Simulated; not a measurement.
# Counting the atoms in a cell of Tl₂S

Tl₂S, orthorhombic, space group Cmcm (No. 63); a = 7.051 Å, b = 6.993 Å and c = 7.022 Å. This is the relaxed structure, by LDA.

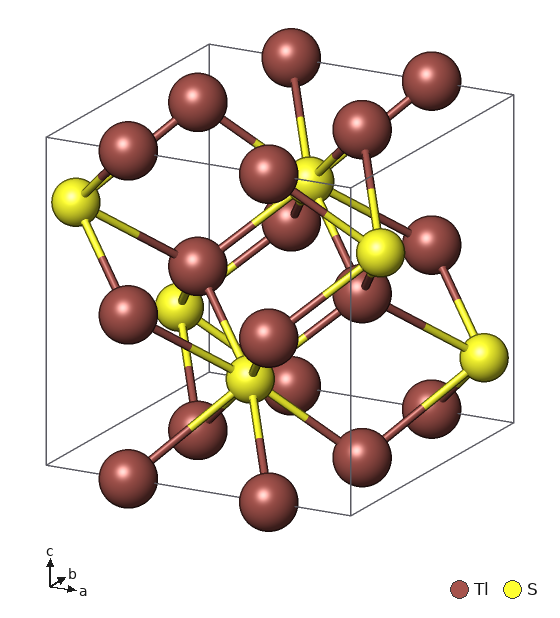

The picture shows more atoms than one cell owns: a corner is shared by eight cells, an edge by four and a face by two. That gives:

```
element       place  drawn  share of each  atoms
     Tl  on an edge      8            1/4      2
     Tl   on a face      8            1/2      4
     Tl      inside      2              1      2
      S   on a face      4            1/2      2
      S      inside      2              1      2
```

So the cell holds 8 Tl and 4 S, which is four formula units of Tl₂S.

Its volume is 346.24 Å³ and the atoms in it weigh 1763.28 u, so the density is 1763.28 × 1.6605 / 346.24 = 8.46 g/cm³.

This arrangement was built for the calculation; it isn't taken from a measured crystal.

Measured cost: 54 s on 4 threads of AMD EPYC 7R43 (Zen 3), shared host (cell relaxation, LDA, Tl2S, 6 atoms, k-mesh 6×6×6, cutoff 420 eV).
